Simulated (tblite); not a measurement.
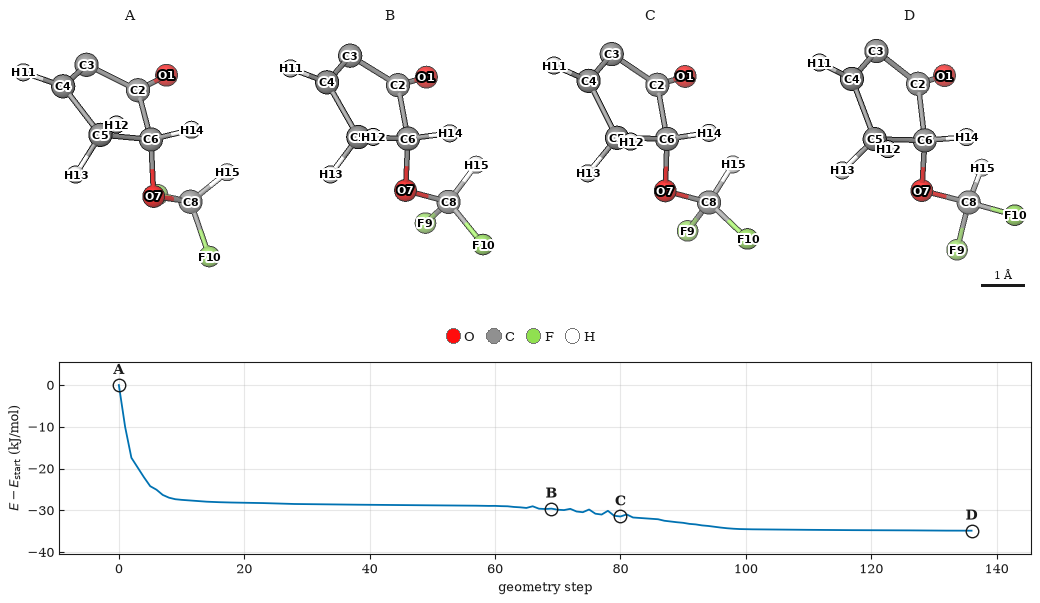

Frames of a relaxation of C6H5F2O2 (multiplicity 2), marked on the history of the run. A ball-and-stick model, seen from a free direction.

These are results of tblite 0.8.0, GFN2-xTB geometry optimisation, gas phase, not measurements. 

> What happens along the run?

F9 moves most after the best rigid fit: 1.41 Å. Largest moves by element: F 1.41 Å, H 0.94 Å, O 0.50 Å, C 0.50 Å. Among the contacts that change: O7–C8 1.420 → 1.360 Å, C3–C4 1.285 → 1.325 Å, C2–C6 1.552 → 1.584 Å, C5–C6 1.567 → 1.535 Å. Among the angles between lasting bonds that change: O1–C2–C3 126.6° → 133.7°, C2–C6–O7 118.3° → 112.2°, O1–C2–C6 127.9° → 123.0°. Among other motions, torsion angles change about O7–C8 by about 85°, C6–O7 by about 25°. Over 136 geometry steps the energy falls by 34.9 kJ/mol. Cost: 0.91 s on 1 thread of Arm Neoverse V1, with other jobs on the host. From step 0 to 69: F9 moves most (0.69 Å), energy −29.6 kJ/mol. From step 69 to 80: F9 moves most (0.20 Å), energy −1.88 kJ/mol. From step 80 to 136: F10 moves most (0.58 Å), energy −3.40 kJ/mol.

```tsv
step	E − E(0), kJ/mol
0	0.00
1	-10.02
2	-17.41
3	-19.74
4	-22.07
5	-24.21
6	-25.05
7	-26.30
8	-26.97
9	-27.33
10	-27.48
17	-28.09
23	-28.25
30	-28.51
37	-28.62
43	-28.71
50	-28.79
56	-28.86
63	-29.18
70	-29.85
76	-30.80
83	-31.81
90	-32.98
96	-34.12
103	-34.57
109	-34.65
116	-34.73
123	-34.75
129	-34.83
136	-34.86
```
